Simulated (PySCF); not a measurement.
NMR shielding calculation, with input and output: C₂F₂O₂

C₂F₂O₂ (Oxalyl fluoride), computed with GIAO PBE0/pcSseg-1 NMR shielding, non-relativistic, gas phase (PySCF 2.14.0).

The geometry comes from this level: GFN2-xTB. Figures and captions count atoms from 1; the log counts them from 0 in places.

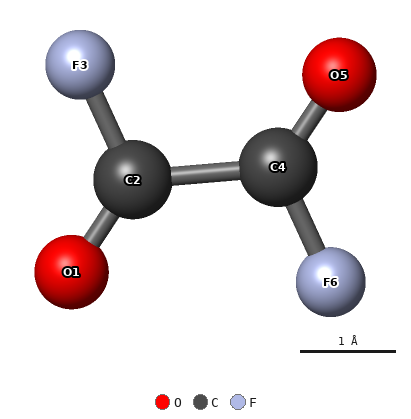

Figure 1. The structure as given in the input (ball-and-stick view, seen at a tilt; atoms are numbered from 1 in the order of the input). Bond lengths as drawn: C–C 1.53 Å, C–F 1.34 Å and C–O 1.18 Å.

The input
```
{"job": {"kind": "nmr", "xc": "PBE0", "basis": "pcSseg-1"}, "charge": 0, "multiplicity": 1}
O     -1.149281    -1.079985    -0.773893
C     -0.730170    -0.165582    -0.166122
F     -1.531417     0.774305     0.356513
C      0.730946     0.165489     0.160013
O      1.150277     1.079721     0.767889
F      1.532767    -0.771958    -0.365974
```

The first line tells a small driver script what to run in PySCF; the rest is the geometry in Å.

Run on 1 CPU thread, shared host.

Launch command:
```bash
OMP_NUM_THREADS=1 python <driver script> task.json out
```

Log
```
coarse grid: 6520 points
cycle   1  E = -425.5053994857  dE =  1.298e+00  |g| = 1.264e+00  |ddm| = 2.341e+00
cycle   2  E = -424.4372581008  dE =  1.068e+00  |g| = 2.769e+00  |ddm| = 2.061e+00
cycle   3  E = -425.7963046543  dE = -1.359e+00  |g| = 2.407e-01  |ddm| = 1.498e+00
cycle   4  E = -425.8011340839  dE = -4.829e-03  |g| = 1.624e-01  |ddm| = 1.972e-01
cycle   5  E = -425.8051543092  dE = -4.020e-03  |g| = 1.448e-02  |ddm| = 7.669e-02
cycle   6  E = -425.8051959950  dE = -4.169e-05  |g| = 3.818e-03  |ddm| = 9.474e-03
cycle   7  E = -425.8051985528  dE = -2.558e-06  |g| = 6.690e-04  |ddm| = 2.338e-03
final grid: 68040 points
cycle   8  E = -425.8751599715  dE = -5.324e-06  |g| = 1.342e-02  |ddm| = 1.433e-02
cycle   9  E = -425.8750626082  dE =  9.736e-05  |g| = 2.699e-02  |ddm| = 1.941e-02
cycle  10  E = -425.8751903357  dE = -1.277e-04  |g| = 1.592e-03  |ddm| = 1.343e-02
cycle  11  E = -425.8751907076  dE = -3.718e-07  |g| = 1.808e-04  |ddm| = 7.993e-04
cycle  12  E = -425.8751907129  dE = -5.352e-09  |g| = 6.158e-05  |ddm| = 1.368e-04
cycle  13  E = -425.8751907137  dE = -7.425e-10  |g| = 6.993e-06  |ddm| = 4.308e-05
```

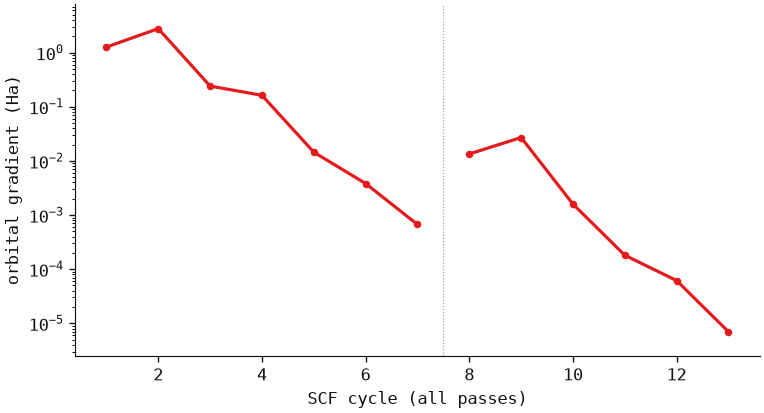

Figure 2. Convergence of the self-consistent field: orbital gradient against the SCF cycle. The dotted line marks the change from a coarse to the final integration grid. The first 7 cycles use a coarse grid, the final grid takes over at cycle 8, and the field converges after 13 cycles in all.

```
converged SCF energy = -425.8751907137

GIAO shielding tensors (ppm)
atom      isotropic    diamagn.    paramagn.     s11        s22        s33       span
  0 O     -141.607     398.199    -539.806   -400.748   -300.414    276.340    677.088
  1 C       34.693     250.119    -215.427    -82.586     50.442    136.223    218.809
  2 F      132.783     474.153    -341.369   -115.621    243.618    270.353    385.974
  3 C       34.692     250.119    -215.427    -82.582     50.449    136.209    218.791
  4 O     -141.668     398.208    -539.876   -400.703   -300.660    276.359    677.062
  5 F      132.793     474.145    -341.352   -115.583    243.629    270.332    385.915
```

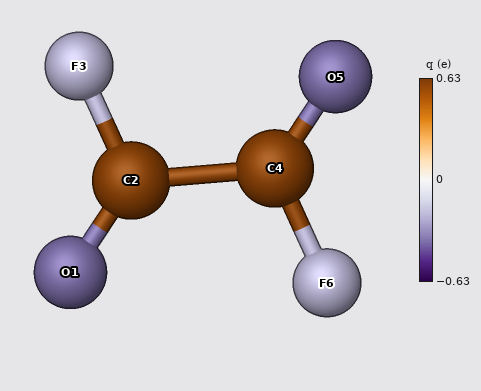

Figure 3. ESP-fitted charges, as the colour of each atom (ball-and-stick view, seen on its broad side; atoms are numbered from 1 in the order of the input). By element: O −0.38, C +0.59 to +0.60 and F −0.21 e.

Results in brief

| quantity | value |
| --- | --- |
| outcome | converged |
| total energy | −425.875191 hartree |
| HOMO | −9.87 eV |
| LUMO | −3.41 eV |
| dipole moment | 0.00 D |
| isotropic shielding, O | −141.7 to −141.6 ppm |
| isotropic shielding, C | 34.7 ppm |
| isotropic shielding, F | 132.8 ppm |
| wall time | 6.2 s |
| peak memory | 0.44 GiB |
